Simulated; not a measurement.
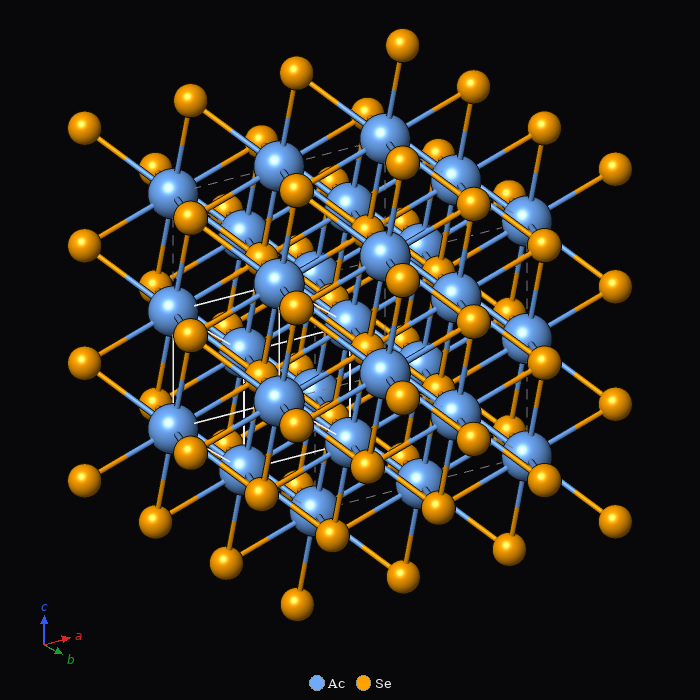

AcSe (space group Pm-3m, No. 221). Coordinates: the input geometry of an electronic-structure calculation (not necessarily at equilibrium); the starting structure was generated, so it need not be a known form of this composition.

Bonds are taken as Ac–Se below 3.8 Å. Atoms with one bond or none are removed and atoms with two bonds are replaced by edges, until no such atom is left.

What kind of net remains, and which atoms are its nodes?

Answer. A uninodal 8-connected, three-periodic net: Ac and Se are 8-connected nodes.

Does the net have a name?

Answer. It is the bcu net, known from CsCl and the body-centred cubic metals.

Is the net interpenetrated?

Answer. It is a single net, without interpenetration.

Give the first eight terms of the coordination sequence (nodes one, two, three … edges away).

Answer. Ac and Se: 8, 26, 56, 98, 152, 218, 296, 386.

Give the point symbol of each node (shortest cycle at each angle).

Answer. Ac and Se: 4²⁴·6⁴.

The simplified net, drawn on the atoms' positions. Nodes are coloured by element. Short stubs are edges that leave the cut-out.

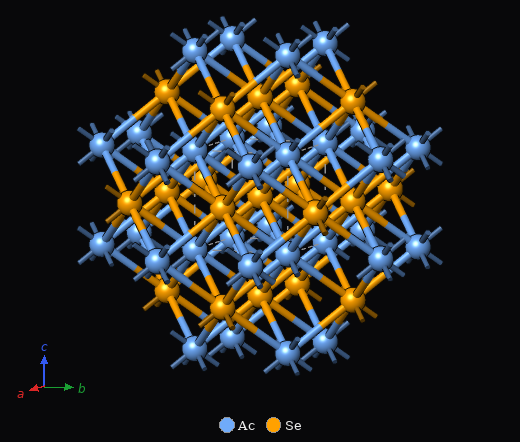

Timing: a run of the PBE single point behind this (2 atoms in its input) took 2.6 s of wall time on 2 threads of Arm Neoverse V1. Launch command: `dft run input.yaml --threads 2 --pin off --max-ram 3072MiB --backend cpu --events-out ev --progress --plain --runs-dir out`. The host was shared, and the program was a development build.
